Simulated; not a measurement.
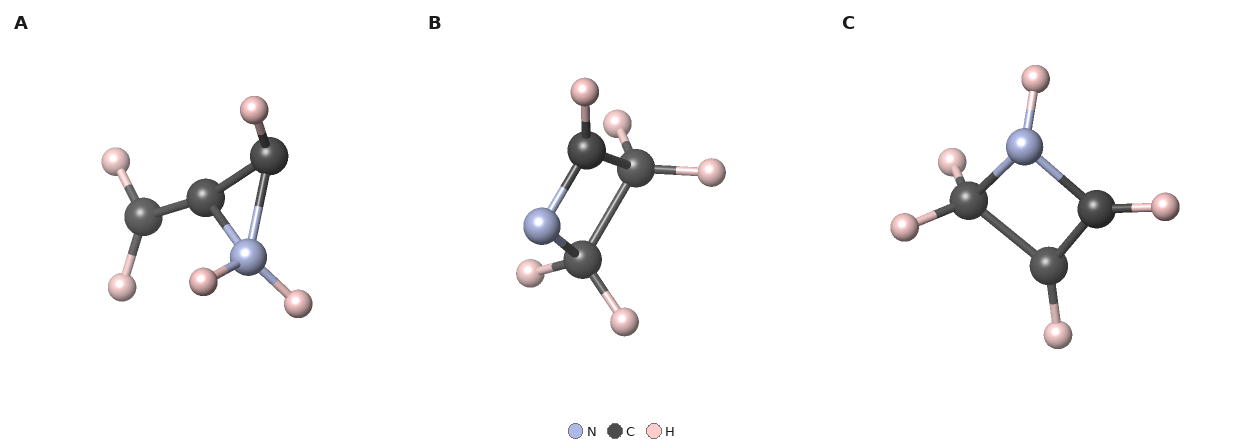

3 stationary structures of one formula. Geometries: PBE-D4/def2-SVP. Electronic energies: PBE-D4/def2-SVP, without zero-point energy. No frequency run is at hand to confirm each as a minimum. Each is one conformer, not always the lowest.

### Which is lowest in energy, and by how much?

B is lowest; C lies 7.1 kcal/mol above it, A lies 52.7 kcal/mol above it.

Time and hardware: 3 timed runs behind this (inputs of 9 atoms) took 11 to 20 s of wall time each, on 2 threads of Arm Neoverse V1. The hosts were shared with other jobs. The program was a development build.
